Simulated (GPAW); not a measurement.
# Screening of a field by 1T-SbSI monolayer, part 2 of 2

Wanted: the out-of-plane polarisability of 1T-SbSI monolayer.

GPAW 26.7.0; GPAW, PAW setups; layer in a repeated cell with vacuum, relaxation of atoms and in-plane cell (the session's first sound run).

So far. Step 8 (Field on): The dipole is now 0.0108 e Å, against -0.033 in the run without a field. Step 9 (In a field): The dipole is now 0.0544 e Å, against -0.033 in the run without a field.

### 10. In a field

Level of this step: GPAW, PAW setups; slab in vacuum (GPAW).

The input, run.py:

```python
import json
import numpy as np
from ase import Atoms
from gpaw import GPAW, PW
from gpaw.external import ConstantElectricField

slab = Atoms(
    ['I', 'Sb', 'S'],
    positions=[
        [2.04192, 1.17891, 7.00000],
        [0.00000, 0.00000, 9.13938],
        [0.00000, 2.35781, 10.44610]],
    cell=[[4.08384, -0.0, 0.0], [-2.04192, 3.53672, 0.0], [0.0, 0.0, 17.4461]],
    pbc=[True, True, False])

slab.calc = GPAW(mode=PW(400), xc='PBE', kpts={'size': (9, 9, 1), 'gamma': True},
                 occupations={'name': 'fermi-dirac', 'width': 0.05}, nbands='160%',
                 convergence={'density': 1e-05}, maxiter=200,
                 poissonsolver={'dipolelayer': 'xy'},
                 external=ConstantElectricField(0.3, [0, 0, 1]),
                 symmetry={'tolerance': 1e-3}, txt='slab.txt')
result = {}
energy = slab.get_potential_energy()
fermi = slab.calc.get_fermi_level()
v = slab.calc.get_electrostatic_potential().mean((0, 1)) - fermi
n = slab.calc.get_pseudo_density().mean((0, 1))
L = slab.cell[2, 2]
z = np.arange(len(v)) * L / len(v)
low, high = slab.positions[:, 2].min(), slab.positions[:, 2].max()
below, above = np.interp([low - 4.8, high + 4.8], z, v)
slopes = [np.interp(x, z, np.gradient(v, z)) for x in (low - 4.8, high + 4.8)]
eps = np.array([[slab.calc.get_eigenvalues(k, s) for k in range(len(slab.calc.get_ibz_k_points()))]
                for s in range(slab.calc.get_number_of_spins())]) - fermi
top, bottom = eps[eps < 0].max(), eps[eps > 0].min()
dipole = slab.get_dipole_moment()[2]
print(f'energy {energy:.4f} eV, Fermi level {fermi:.4f} eV, dipole {dipole:.5f} e A')
print(f'potential 4.8 A off the faces, from the Fermi level: lower {below:.4f} eV, upper {above:.4f} eV')
print(f'slope of the potential there: lower {slopes[0]:.5f}, upper {slopes[1]:.5f} eV/A')
print(f'nearest levels on the mesh: {top:.4f} and {bottom:.4f} eV')
print('magnetic moment', round(slab.get_magnetic_moment(), 3))
result.update(energy=energy, fermi=fermi, dipole=dipole, below=below, above=above, slopes=slopes, edges=[top, bottom],
              z=z.tolist(), v=v.tolist(), n=n.tolist(), positions=slab.positions.tolist(),
              forces=slab.get_forces(apply_constraint=False).tolist(), moments=slab.get_magnetic_moments().tolist())
json.dump(result, open('result.json', 'w'))
```

Command:

```console
$ OMP_NUM_THREADS=1 OPENBLAS_NUM_THREADS=1 python run.py
```

Output:

```text
energy -10.6730 eV, Fermi level -1.4208 eV, dipole 0.09798 e A
potential 4.8 A off the faces, from the Fermi level: lower 5.7501 eV, upper 4.5227 eV
slope of the potential there: lower -0.00024, upper 0.00007 eV/A
nearest levels on the mesh: -0.8205 and 0.7257 eV
magnetic moment 0.0
```

The job ended after 42 s (1 thread of Intel Xeon Platinum 8375C at 2.90GHz (Ice Lake), shared host; peak memory 0.3 GiB).

The dipole is now 0.0980 e Å, against -0.033 in the run without a field.

### 11. The series

The members are put on one axis.

This step: induced dipole against applied field (GPAW 26.7.0).

Table of dipole along the normal by field:

```tsv
field (V/Å)	dipole along the normal (e·Å)
-0.200	-0.120
-0.100	-0.0763
-0.050	-0.0545
0.000	-0.0328
0.050	-0.0109
0.100	0.0108
0.200	0.0544
0.300	0.0980
```

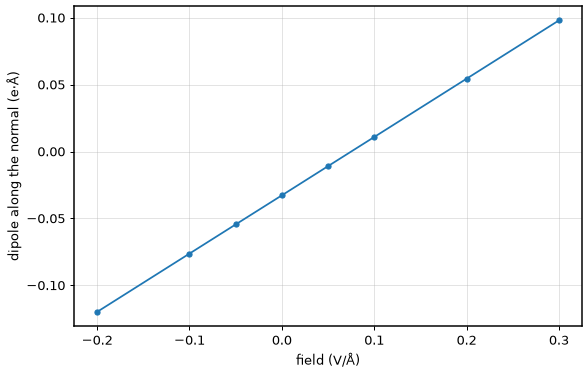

Dipole along the normal against field.

### 12. A changed run

One more run, with changed settings.

This step: GPAW, PAW setups; slab in vacuum (GPAW 26.7.0).

run.py: that of step 10 with these lines changed.

```diff
@@ -4,3 +4,2 @@
 from gpaw import GPAW, PW
-from gpaw.external import ConstantElectricField
 
@@ -16,6 +15,5 @@
 slab.calc = GPAW(mode=PW(400), xc='PBE', kpts={'size': (9, 9, 1), 'gamma': True},
-                 occupations={'name': 'fermi-dirac', 'width': 0.05}, nbands='160%',
-                 convergence={'density': 1e-05}, maxiter=200,
+                 occupations={'name': 'fermi-dirac', 'width': 0.05}, nbands='100%',
+                 convergence={'density': 1e-05}, maxiter=50,
                  poissonsolver={'dipolelayer': 'xy'},
-                 external=ConstantElectricField(0.3, [0, 0, 1]),
                  symmetry={'tolerance': 1e-3}, txt='slab.txt')
```

Output:

```text
ValueError: zero-size array to reduction operation minimum which has no identity
```

Wall time 15 s (1 thread); peak memory 0.19 GiB.

The run ended with an error.

The program's message: “ValueError: zero-size array to reduction operation minimum which has no identity”

The change that led to it: nbands = "100 % of the filled bands".

### 13. Results

```json
{
  "work function, upper and lower face (Fermi level placed in the gap by the smearing)": "5.297 and 4.887 eV",
  "ionisation energy from the upper face (highest filled level on the mesh)": "6.13 eV",
  "electron affinity from the upper face (lowest empty Kohn-Sham level on the mesh)": "4.56 eV",
  "dipole along the normal": "-0.0328 e Å",
  "induced dipole per field": "0.436 e Å per V/Å",
  "out-of-plane polarisability per area, α/(ε0 A)": "5.46 Å"
}
```

In words: The field induces 0.436 e Å per V/Å, a polarisable thickness α/(ε0 A) of 5.46 Å beside 3.45 Å between the outermost nuclei. A perfect conductor would give the distance between its two image planes; a dielectric of thickness t gives t(1 - 1/ε). The two faces differ by 0.41 eV, the step that the slab's dipole makes (e p/(ε0 A) gives 0.41 eV), so the dipole layer is needed. The levels nearest the Fermi level on the mesh lie 1.57 eV apart, so the slab is gapped there: the smearing puts the Fermi level inside the gap, and from either face the ionisation energy is the work function plus 0.83 eV. Both are Kohn-Sham levels on the mesh, and semilocal gaps are too small, so the affinity tends to come out too large and the ionisation energy too small. The induced dipole is linear in the field over this range. With elements this heavy, spin-orbit coupling can move band edges by tenths of an eV. The relaxation of atoms and cell ran in a fully periodic cell without the dipole layer, so the atoms of this polar layer felt a small spurious field. The layer's cell and atoms come from the relaxation; spin-orbit coupling and temperature are left out.

[Logs are printed without paths, hosts, clocks, repeated set-up lines and the standing remarks that a program may print on its own settings, such as how far it seeks lower states.]

[Hosts, paths, dates, database ids (printed as entryN), source tags and the programs' standing remarks are cut or masked in the printed files.]
